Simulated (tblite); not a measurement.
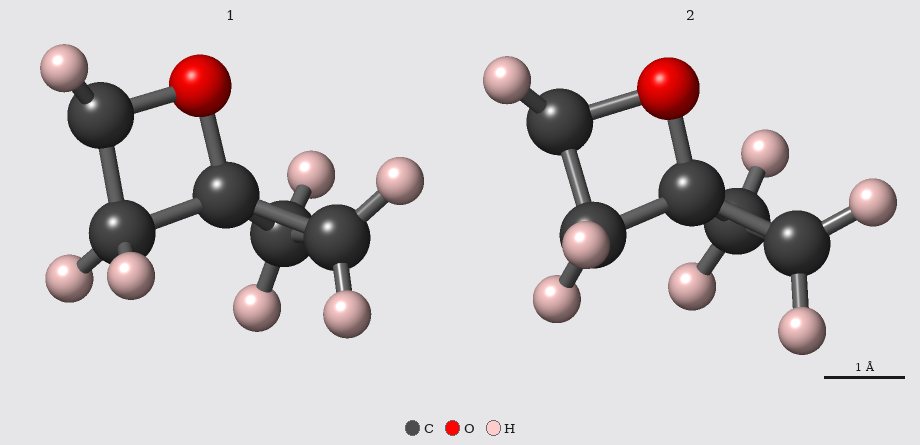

Two geometries of C$_{5}$H$_{7}$O (multiplicity 2), drawn at one scale. One is the start of a relaxation, the other its converged end. A ball-and-stick model, seen at a tilt.

Theory: GFN2-xTB geometry optimisation, gas phase in tblite. 

> Which of the two is the end point?

Structure 1 is the relaxed one. An H atom moves most after the best rigid fit: 0.53 Å. By element the largest moves are H 0.53 Å, C 0.40 Å, O 0.19 Å. Near-neighbour distances that change, for instance: C–O 1.350 → 1.420 Å, C–C 1.455 → 1.518 Å, C–H 1.120 → 1.079 Å, C–C 1.533 → 1.497 Å. Bond angles that change, for instance: C–C–H 115.4° → 131.4°, C–C–H 125.0° → 117.5°, C–C–O 115.7° → 123.2°. After 54 geometry steps the energy has fallen by 87.5 kJ/mol.

Time and hardware: the GFN2-xTB geometry optimisation behind this (13 atoms in its input) took 0.22 s of wall time on one thread of Arm Neoverse V1, with a peak memory of 0.17 GiB. The host was shared with other jobs, which can slow a run.
